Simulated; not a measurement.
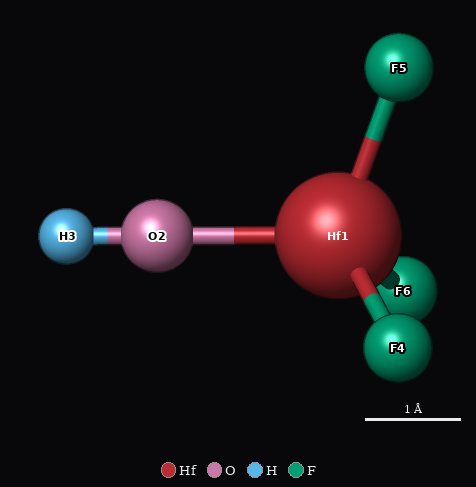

The structure as given in the input (ball-and-stick view, seen at a tilt; atoms are numbered from 1 in the order of the input). Sticks mark near contacts.

## HfHOF₃: molecular dynamics (part 1 of 5)

HfHOF₃, computed with RKS PBE0-D4/def2-SVP.

It belongs to a series of runs on one base structure; here: dynamics from the start. Figures and captions count atoms from 1; the log counts them from 0 in places.

Input file:
```yaml
crystal:
  periodic: [false, false, false]
  atoms:
    - { symbol: Hf, position_ang: [-0.085413, -0.025347, -0.047841] }
    - { symbol: O, position_ang: [-0.349591, -0.106078, 1.837446] }
    - { symbol: H, position_ang: [-0.486501, -0.154741, 2.781364] }
    - { symbol: F, position_ang: [1.786689, -0.001849, -0.440933] }
    - { symbol: F, position_ang: [-0.893238, 1.560241, -0.75039] }
    - { symbol: F, position_ang: [-0.879546, -1.553626, -0.880446] }
basis:
  gaussian: { orbitals: def2-SVP }
hamiltonian:
  xc: pbe0
  dispersion: d4
md:
  timestep: 0.25
  n_steps: 150
  ensemble: nvt_langevin
  temperature: 1500.0
  initial_velocities: maxwell_boltzmann
  seed: 453122
  friction: 0.005
  temperature_schedule:
    - { n_steps: 37, end_temperature: 1500.0 }
    - { n_steps: 113, end_temperature: 375.0 }
```

Run on 1 thread of Arm Neoverse V2, 24 GiB of memory available, shared host.

Run as:
```bash
dft run input.yaml --threads 1 --pin off --max-ram 2048MiB --backend cpu --events-out ev --progress --plain --runs-dir out
```

What the program printed:
```
Engine: dft, aarch64-unknown-linux-gnu
Functional definition: PBE0
  parameter a = 0.25
  parameter kappa = 0.804
  parameter beta = 0.06672455060314922
  exchange = (1 - a)*pbe_x(kappa = kappa, mu = beta*pi^2/3) + a*exact_x
  correlation = pbe_c(beta = beta)
948 factors; integrals over basis functions are off by at most 3.9e-4 eV
mean field evaluation 1: about -11501.5076 eV, gradient 7.6e1 eV
mean field evaluation 2: about -11468.0061 eV, gradient 1.6e2 eV
mean field evaluation 4: about -11511.0293 eV, gradient 5.1e0 eV
mean field evaluation 8: about -11511.1185 eV, gradient 3.3e-1 eV
mean field evaluation 16: about -11511.1187 eV, gradient 3.0e-5 eV
mean field -11511.11868474 eV, -423.0258091477 hartree, gradient 3.0e-5 eV, S^2 0.000000; 0 other end points of the search recorded, 0 dependent functions left out
the calculation of the forces begins
reference -11511.11873946 eV, -423.0258111587 hartree; 24, 24 occupied and 69, 69 virtual orbitals, 948 factors
md step     0: t =     0.00 fs  T =  1250.0 K (target 1500.0 K)  F+E_penalty+E_count = -11511.19510539 eV  E_kin = 0.969450 eV  (26 SCF iters)
these checks for a lower state are left out or cut short: starts, cluster_reference, orbital_swaps, neighbouring_geometries, increment
948 factors; integrals over basis functions are off by at most 3.9e-4 eV
mean field -11511.11815952 eV, -423.0257898462 hartree, gradient 1.1e-5 eV, S^2 0.000000; 0 other end points of the search recorded, 0 dependent functions left out
the calculation of the forces begins
reference -11511.11821425 eV, -423.0257918575 hartree; 24, 24 occupied and 69, 69 virtual orbitals, 948 factors
md step     1: t =     0.25 fs  T =  1305.1 K (target 1500.0 K)  F+E_penalty+E_count = -11511.19466265 eV  E_kin = 1.012202 eV  (30 SCF iters)
[... from here on the SCF iterations and repeated set-up lines of each step are left out, up to the last step ...]
md step     2: t =     0.50 fs  T =  1267.4 K (target 1500.0 K)  F+E_penalty+E_count = -11511.19307900 eV  E_kin = 0.982944 eV  (30 SCF iters)
md step     3: t =     0.75 fs  T =  1217.9 K (target 1500.0 K)  F+E_penalty+E_count = -11511.19010973 eV  E_kin = 0.944553 eV  (30 SCF iters)
md step     4: t =     1.00 fs  T =  1233.7 K (target 1500.0 K)  F+E_penalty+E_count = -11511.18595104 eV  E_kin = 0.956796 eV  (30 SCF iters)
md step     5: t =     1.25 fs  T =  1188.6 K (target 1500.0 K)  F+E_penalty+E_count = -11511.18097409 eV  E_kin = 0.921859 eV  (30 SCF iters)
md step     6: t =     1.50 fs  T =  1235.3 K (target 1500.0 K)  F+E_penalty+E_count = -11511.17572483 eV  E_kin = 0.958027 eV  (29 SCF iters)
md step     7: t =     1.75 fs  T =  1273.8 K (target 1500.0 K)  F+E_penalty+E_count = -11511.17023891 eV  E_kin = 0.987889 eV  (29 SCF iters)
md step     8: t =     2.00 fs  T =  1297.5 K (target 1500.0 K)  F+E_penalty+E_count = -11511.16454911 eV  E_kin = 1.006313 eV  (29 SCF iters)
md step     9: t =     2.25 fs  T =  1295.2 K (target 1500.0 K)  F+E_penalty+E_count = -11511.15960615 eV  E_kin = 1.004515 eV  (29 SCF iters)
md step    10: t =     2.50 fs  T =  1341.7 K (target 1500.0 K)  F+E_penalty+E_count = -11511.15559892 eV  E_kin = 1.040550 eV  (29 SCF iters)
md step    11: t =     2.75 fs  T =  1337.8 K (target 1500.0 K)  F+E_penalty+E_count = -11511.15155019 eV  E_kin = 1.037508 eV  (29 SCF iters)
md step    12: t =     3.00 fs  T =  1275.2 K (target 1500.0 K)  F+E_penalty+E_count = -11511.14652465 eV  E_kin = 0.988962 eV  (28 SCF iters)
md step    13: t =     3.25 fs  T =  1263.0 K (target 1500.0 K)  F+E_penalty+E_count = -11511.14043057 eV  E_kin = 0.979502 eV  (29 SCF iters)
md step    14: t =     3.50 fs  T =  1264.5 K (target 1500.0 K)  F+E_penalty+E_count = -11511.13345725 eV  E_kin = 0.980717 eV  (29 SCF iters)
md step    15: t =     3.75 fs  T =  1256.5 K (target 1500.0 K)  F+E_penalty+E_count = -11511.12552654 eV  E_kin = 0.974510 eV  (29 SCF iters)
md step    16: t =     4.00 fs  T =  1227.4 K (target 1500.0 K)  F+E_penalty+E_count = -11511.11680568 eV  E_kin = 0.951915 eV  (29 SCF iters)
md step    17: t =     4.25 fs  T =  1246.0 K (target 1500.0 K)  F+E_penalty+E_count = -11511.10727475 eV  E_kin = 0.966380 eV  (27 SCF iters)
md step    18: t =     4.50 fs  T =  1190.8 K (target 1500.0 K)  F+E_penalty+E_count = -11511.09663342 eV  E_kin = 0.923542 eV  (30 SCF iters)
md step    19: t =     4.75 fs  T =  1150.6 K (target 1500.0 K)  F+E_penalty+E_count = -11511.08508827 eV  E_kin = 0.892388 eV  (30 SCF iters)
md step    20: t =     5.00 fs  T =  1136.8 K (target 1500.0 K)  F+E_penalty+E_count = -11511.07345128 eV  E_kin = 0.881663 eV  (30 SCF iters)
md step    21: t =     5.25 fs  T =  1083.2 K (target 1500.0 K)  F+E_penalty+E_count = -11511.06188924 eV  E_kin = 0.840113 eV  (29 SCF iters)
md step    22: t =     5.50 fs  T =  1129.5 K (target 1500.0 K)  F+E_penalty+E_count = -11511.05015867 eV  E_kin = 0.875977 eV  (29 SCF iters)
md step    23: t =     5.75 fs  T =  1158.2 K (target 1500.0 K)  F+E_penalty+E_count = -11511.03803329 eV  E_kin = 0.898283 eV  (29 SCF iters)
md step    24: t =     6.00 fs  T =  1130.0 K (target 1500.0 K)  F+E_penalty+E_count = -11511.02598645 eV  E_kin = 0.876377 eV  (29 SCF iters)
md step    25: t =     6.25 fs  T =  1056.2 K (target 1500.0 K)  F+E_penalty+E_count = -11511.01502598 eV  E_kin = 0.819164 eV  (29 SCF iters)
md step    26: t =     6.50 fs  T =  1010.4 K (target 1500.0 K)  F+E_penalty+E_count = -11511.00565397 eV  E_kin = 0.783654 eV  (29 SCF iters)
md step    27: t =     6.75 fs  T =  1001.2 K (target 1500.0 K)  F+E_penalty+E_count = -11510.99733329 eV  E_kin = 0.776481 eV  (29 SCF iters)
md step    28: t =     7.00 fs  T =  1033.4 K (target 1500.0 K)  F+E_penalty+E_count = -11510.98931445 eV  E_kin = 0.801438 eV  (30 SCF iters)
md step    29: t =     7.25 fs  T =  1057.3 K (target 1500.0 K)  F+E_penalty+E_count = -11510.98154140 eV  E_kin = 0.820008 eV  (31 SCF iters)
md step    30: t =     7.50 fs  T =  1120.4 K (target 1500.0 K)  F+E_penalty+E_count = -11510.97422863 eV  E_kin = 0.868973 eV  (31 SCF iters)
md step    31: t =     7.75 fs  T =  1138.1 K (target 1500.0 K)  F+E_penalty+E_count = -11510.96693987 eV  E_kin = 0.882683 eV  (31 SCF iters)
md step    32: t =     8.00 fs  T =  1191.4 K (target 1500.0 K)  F+E_penalty+E_count = -11510.95927166 eV  E_kin = 0.924013 eV  (31 SCF iters)
md step    33: t =     8.25 fs  T =  1164.4 K (target 1500.0 K)  F+E_penalty+E_count = -11510.95110214 eV  E_kin = 0.903035 eV  (31 SCF iters)
md step    34: t =     8.50 fs  T =  1146.4 K (target 1500.0 K)  F+E_penalty+E_count = -11510.94249950 eV  E_kin = 0.889065 eV  (31 SCF iters)
md step    35: t =     8.75 fs  T =  1126.4 K (target 1500.0 K)  F+E_penalty+E_count = -11510.93321413 eV  E_kin = 0.873597 eV  (27 SCF iters)
md step    36: t =     9.00 fs  T =  1124.2 K (target 1500.0 K)  F+E_penalty+E_count = -11510.92377132 eV  E_kin = 0.871857 eV  (31 SCF iters)
md step    37: t =     9.25 fs  T =  1149.9 K (target 1500.0 K)  F+E_penalty+E_count = -11510.91489807 eV  E_kin = 0.891845 eV  (31 SCF iters)
md step    38: t =     9.50 fs  T =  1149.6 K (target 1495.0 K)  F+E_penalty+E_count = -11510.90657990 eV  E_kin = 0.891551 eV  (31 SCF iters)
md step    39: t =     9.75 fs  T =  1180.5 K (target 1485.1 K)  F+E_penalty+E_count = -11510.89957876 eV  E_kin = 0.915546 eV  (31 SCF iters)
md step    40: t =    10.00 fs  T =  1161.2 K (target 1475.1 K)  F+E_penalty+E_count = -11510.89368749 eV  E_kin = 0.900608 eV  (31 SCF iters)
md step    41: t =    10.25 fs  T =  1159.9 K (target 1465.2 K)  F+E_penalty+E_count = -11510.88837147 eV  E_kin = 0.899609 eV  (31 SCF iters)
md step    42: t =    10.50 fs  T =  1186.8 K (target 1455.2 K)  F+E_penalty+E_count = -11510.88443097 eV  E_kin = 0.920441 eV  (31 SCF iters)
md step    43: t =    10.75 fs  T =  1242.2 K (target 1445.2 K)  F+E_penalty+E_count = -11510.88220041 eV  E_kin = 0.963425 eV  (31 SCF iters)
md step    44: t =    11.00 fs  T =  1229.9 K (target 1435.3 K)  F+E_penalty+E_count = -11510.88076814 eV  E_kin = 0.953879 eV  (31 SCF iters)
md step    45: t =    11.25 fs  T =  1224.2 K (target 1425.3 K)  F+E_penalty+E_count = -11510.88017194 eV  E_kin = 0.949465 eV  (31 SCF iters)
md step    46: t =    11.50 fs  T =  1214.0 K (target 1415.4 K)  F+E_penalty+E_count = -11510.88016413 eV  E_kin = 0.941544 eV  (31 SCF iters)
md step    47: t =    11.75 fs  T =  1215.6 K (target 1405.4 K)  F+E_penalty+E_count = -11510.87978942 eV  E_kin = 0.942767 eV  (31 SCF iters)
md step    48: t =    12.00 fs  T =  1188.5 K (target 1395.5 K)  F+E_penalty+E_count = -11510.87919710 eV  E_kin = 0.921791 eV  (31 SCF iters)
md step    49: t =    12.25 fs  T =  1202.6 K (target 1385.5 K)  F+E_penalty+E_count = -11510.87865279 eV  E_kin = 0.932722 eV  (31 SCF iters)
md step    50: t =    12.50 fs  T =  1226.3 K (target 1375.6 K)  F+E_penalty+E_count = -11510.87806254 eV  E_kin = 0.951067 eV  (31 SCF iters)
md step    51: t =    12.75 fs  T =  1267.2 K (target 1365.6 K)  F+E_penalty+E_count = -11510.87705309 eV  E_kin = 0.982792 eV  (31 SCF iters)
md step    52: t =    13.00 fs  T =  1278.0 K (target 1355.6 K)  F+E_penalty+E_count = -11510.87563898 eV  E_kin = 0.991143 eV  (31 SCF iters)
md step    53: t =    13.25 fs  T =  1256.6 K (target 1345.7 K)  F+E_penalty+E_count = -11510.87470715 eV  E_kin = 0.974567 eV  (28 SCF iters)
md step    54: t =    13.50 fs  T =  1242.2 K (target 1335.7 K)  F+E_penalty+E_count = -11510.87440900 eV  E_kin = 0.963390 eV  (30 SCF iters)
md step    55: t =    13.75 fs  T =  1230.7 K (target 1325.8 K)  F+E_penalty+E_count = -11510.87547349 eV  E_kin = 0.954491 eV  (30 SCF iters)
md step    56: t =    14.00 fs  T =  1236.3 K (target 1315.8 K)  F+E_penalty+E_count = -11510.87878115 eV  E_kin = 0.958849 eV  (30 SCF iters)
md step    57: t =    14.25 fs  T =  1194.1 K (target 1305.9 K)  F+E_penalty+E_count = -11510.88394072 eV  E_kin = 0.926066 eV  (31 SCF iters)
md step    58: t =    14.50 fs  T =  1192.7 K (target 1295.9 K)  F+E_penalty+E_count = -11510.89090926 eV  E_kin = 0.924972 eV  (31 SCF iters)
md step    59: t =    14.75 fs  T =  1262.7 K (target 1286.0 K)  F+E_penalty+E_count = -11510.90015116 eV  E_kin = 0.979326 eV  (31 SCF iters)
md step    60: t =    15.00 fs  T =  1292.3 K (target 1276.0 K)  F+E_penalty+E_count = -11510.91046053 eV  E_kin = 1.002247 eV  (31 SCF iters)
md step    61: t =    15.25 fs  T =  1246.2 K (target 1266.0 K)  F+E_penalty+E_count = -11510.92065836 eV  E_kin = 0.966512 eV  (31 SCF iters)
md step    62: t =    15.50 fs  T =  1231.0 K (target 1256.1 K)  F+E_penalty+E_count = -11510.93096721 eV  E_kin = 0.954742 eV  (31 SCF iters)
md step    63: t =    15.75 fs  T =  1210.6 K (target 1246.1 K)  F+E_penalty+E_count = -11510.93997639 eV  E_kin = 0.938915 eV  (31 SCF iters)
md step    64: t =    16.00 fs  T =  1208.7 K (target 1236.2 K)  F+E_penalty+E_count = -11510.94632668 eV  E_kin = 0.937398 eV  (31 SCF iters)
md step    65: t =    16.25 fs  T =  1204.1 K (target 1226.2 K)  F+E_penalty+E_count = -11510.94997066 eV  E_kin = 0.933865 eV  (31 SCF iters)
md step    66: t =    16.50 fs  T =  1165.4 K (target 1216.3 K)  F+E_penalty+E_count = -11510.95119452 eV  E_kin = 0.903865 eV  (31 SCF iters)
md step    67: t =    16.75 fs  T =  1171.2 K (target 1206.3 K)  F+E_penalty+E_count = -11510.95064976 eV  E_kin = 0.908301 eV  (31 SCF iters)
md step    68: t =    17.00 fs  T =  1139.9 K (target 1196.3 K)  F+E_penalty+E_count = -11510.94831904 eV  E_kin = 0.884077 eV  (31 SCF iters)
md step    69: t =    17.25 fs  T =  1145.6 K (target 1186.4 K)  F+E_penalty+E_count = -11510.94432885 eV  E_kin = 0.888497 eV  (31 SCF iters)
md step    70: t =    17.50 fs  T =  1108.9 K (target 1176.4 K)  F+E_penalty+E_count = -11510.94006275 eV  E_kin = 0.860027 eV  (31 SCF iters)
md step    71: t =    17.75 fs  T =  1087.9 K (target 1166.5 K)  F+E_penalty+E_count = -11510.93650823 eV  E_kin = 0.843764 eV  (31 SCF iters)
md step    72: t =    18.00 fs  T =  1063.8 K (target 1156.5 K)  F+E_penalty+E_count = -11510.93496673 eV  E_kin = 0.825030 eV  (28 SCF iters)
md step    73: t =    18.25 fs  T =  1053.9 K (target 1146.6 K)  F+E_penalty+E_count = -11510.93676876 eV  E_kin = 0.817335 eV  (31 SCF iters)
md step    74: t =    18.50 fs  T =  1052.1 K (target 1136.6 K)  F+E_penalty+E_count = -11510.94072533 eV  E_kin = 0.815937 eV  (31 SCF iters)
md step    75: t =    18.75 fs  T =  1039.3 K (target 1126.7 K)  F+E_penalty+E_count = -11510.94575730 eV  E_kin = 0.806043 eV  (31 SCF iters)
md step    76: t =    19.00 fs  T =  1077.7 K (target 1116.7 K)  F+E_penalty+E_count = -11510.95058920 eV  E_kin = 0.835851 eV  (31 SCF iters)
md step    77: t =    19.25 fs  T =  1097.2 K (target 1106.7 K)  F+E_penalty+E_count = -11510.95383858 eV  E_kin = 0.850919 eV  (31 SCF iters)
md step    78: t =    19.50 fs  T =  1076.5 K (target 1096.8 K)  F+E_penalty+E_count = -11510.95556458 eV  E_kin = 0.834887 eV  (31 SCF iters)
md step    79: t =    19.75 fs  T =  1121.1 K (target 1086.8 K)  F+E_penalty+E_count = -11510.95534140 eV  E_kin = 0.869476 eV  (31 SCF iters)
md step    80: t =    20.00 fs  T =  1079.7 K (target 1076.9 K)  F+E_penalty+E_count = -11510.95261129 eV  E_kin = 0.837343 eV  (31 SCF iters)
md step    81: t =    20.25 fs  T =  1055.9 K (target 1066.9 K)  F+E_penalty+E_count = -11510.94731531 eV  E_kin = 0.818950 eV  (32 SCF iters)
md step    82: t =    20.50 fs  T =  1052.9 K (target 1057.0 K)  F+E_penalty+E_count = -11510.93955866 eV  E_kin = 0.816576 eV  (31 SCF iters)
md step    83: t =    20.75 fs  T =  1050.9 K (target 1047.0 K)  F+E_penalty+E_count = -11510.92957911 eV  E_kin = 0.815031 eV  (31 SCF iters)
md step    84: t =    21.00 fs  T =  1052.8 K (target 1037.1 K)  F+E_penalty+E_count = -11510.91795728 eV  E_kin = 0.816471 eV  (31 SCF iters)
md step    85: t =    21.25 fs  T =  1036.6 K (target 1027.1 K)  F+E_penalty+E_count = -11510.90569440 eV  E_kin = 0.803923 eV  (31 SCF iters)
md step    86: t =    21.50 fs  T =  1001.3 K (target 1017.1 K)  F+E_penalty+E_count = -11510.89378085 eV  E_kin = 0.776543 eV  (31 SCF iters)
md step    87: t =    21.75 fs  T =  1028.5 K (target 1007.2 K)  F+E_penalty+E_count = -11510.88294010 eV  E_kin = 0.797691 eV  (32 SCF iters)
md step    88: t =    22.00 fs  T =  1026.6 K (target 997.2 K)  F+E_penalty+E_count = -11510.87390177 eV  E_kin = 0.796224 eV  (31 SCF iters)
md step    89: t =    22.25 fs  T =   993.9 K (target 987.3 K)  F+E_penalty+E_count = -11510.86730006 eV  E_kin = 0.770809 eV  (31 SCF iters)
md step    90: t =    22.50 fs  T =   939.4 K (target 977.3 K)  F+E_penalty+E_count = -11510.86291669 eV  E_kin = 0.728569 eV  (29 SCF iters)
md step    91: t =    22.75 fs  T =   966.3 K (target 967.4 K)  F+E_penalty+E_count = -11510.85929939 eV  E_kin = 0.749462 eV  (32 SCF iters)
md step    92: t =    23.00 fs  T =   954.1 K (target 957.4 K)  F+E_penalty+E_count = -11510.85536156 eV  E_kin = 0.739949 eV  (32 SCF iters)
md step    93: t =    23.25 fs  T =   971.2 K (target 947.5 K)  F+E_penalty+E_count = -11510.85117038 eV  E_kin = 0.753237 eV  (32 SCF iters)
md step    94: t =    23.50 fs  T =   936.4 K (target 937.5 K)  F+E_penalty+E_count = -11510.84615742 eV  E_kin = 0.726249 eV  (32 SCF iters)
md step    95: t =    23.75 fs  T =   936.9 K (target 927.5 K)  F+E_penalty+E_count = -11510.83965390 eV  E_kin = 0.726598 eV  (32 SCF iters)
md step    96: t =    24.00 fs  T =   915.0 K (target 917.6 K)  F+E_penalty+E_count = -11510.83065385 eV  E_kin = 0.709605 eV  (32 SCF iters)
md step    97: t =    24.25 fs  T =   895.9 K (target 907.6 K)  F+E_penalty+E_count = -11510.81874715 eV  E_kin = 0.694824 eV  (31 SCF iters)
md step    98: t =    24.50 fs  T =   871.8 K (target 897.7 K)  F+E_penalty+E_count = -11510.80404915 eV  E_kin = 0.676124 eV  (31 SCF iters)
md step    99: t =    24.75 fs  T =   854.3 K (target 887.7 K)  F+E_penalty+E_count = -11510.78680601 eV  E_kin = 0.662559 eV  (31 SCF iters)
md step   100: t =    25.00 fs  T =   800.8 K (target 877.8 K)  F+E_penalty+E_count = -11510.76852251 eV  E_kin = 0.621061 eV  (31 SCF iters)
md step   101: t =    25.25 fs  T =   784.3 K (target 867.8 K)  F+E_penalty+E_count = -11510.75026333 eV  E_kin = 0.608249 eV  (31 SCF iters)
md step   102: t =    25.50 fs  T =   743.9 K (target 857.9 K)  F+E_penalty+E_count = -11510.73261827 eV  E_kin = 0.576949 eV  (31 SCF iters)
md step   103: t =    25.75 fs  T =   726.3 K (target 847.9 K)  F+E_penalty+E_count = -11510.71638608 eV  E_kin = 0.563294 eV  (31 SCF iters)
md step   104: t =    26.00 fs  T =   717.9 K (target 837.9 K)  F+E_penalty+E_count = -11510.70272267 eV  E_kin = 0.556780 eV  (31 SCF iters)
md step   105: t =    26.25 fs  T =   705.7 K (target 828.0 K)  F+E_penalty+E_count = -11510.69201262 eV  E_kin = 0.547340 eV  (32 SCF iters)
md step   106: t =    26.50 fs  T =   688.7 K (target 818.0 K)  F+E_penalty+E_count = -11510.68380754 eV  E_kin = 0.534093 eV  (31 SCF iters)
md step   107: t =    26.75 fs  T =   682.4 K (target 808.1 K)  F+E_penalty+E_count = -11510.67835818 eV  E_kin = 0.529264 eV  (31 SCF iters)
md step   108: t =    27.00 fs  T =   672.2 K (target 798.1 K)  F+E_penalty+E_count = -11510.67444917 eV  E_kin = 0.521336 eV  (31 SCF iters)
md step   109: t =    27.25 fs  T =   656.2 K (target 788.2 K)  F+E_penalty+E_count = -11510.67077586 eV  E_kin = 0.508926 eV  (29 SCF iters)
```

Time and hardware: the PBE0-D4/def2-SVP dynamics run behind this (6 atoms in its input) took 9.4 min of wall time on one thread of Arm Neoverse V2. The machine was shared, and the program was a development build.
